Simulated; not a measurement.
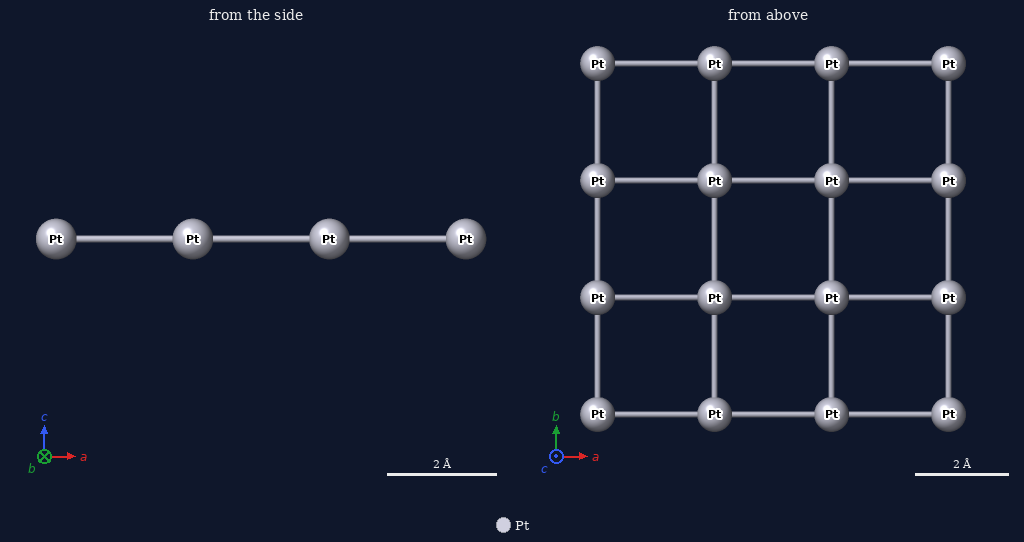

A ball-and-stick picture of a periodic sheet, seen from the side and from above. The surface normal points up in side views; the vacuum is left out. 3×3 cells are drawn in the plane, with atoms at the edges repeated.

The cell holds 1 Pt.

> Estimate the thickness.

About 0.0 Å from the lowest to the highest atom.

> How do the atoms link up?

Each Pt atom is coordinated by four Pt in a square planar arrangement at about 2.5 Å. The contacts within bonding distance build Pt layers parallel to the surface.

The model was built from a structure type filled with this element by a generator (whether the element takes this form wasn't checked). This is the structure after a relaxation with DFT PBE, scalar-relativistic, plane waves, PAW.

Run time: the PBE cell relaxation behind this needed 63 s of wall time on one thread of Arm Neoverse V1, with a peak memory of 0.46 GiB. The host was shared with other jobs. The program was a development build.
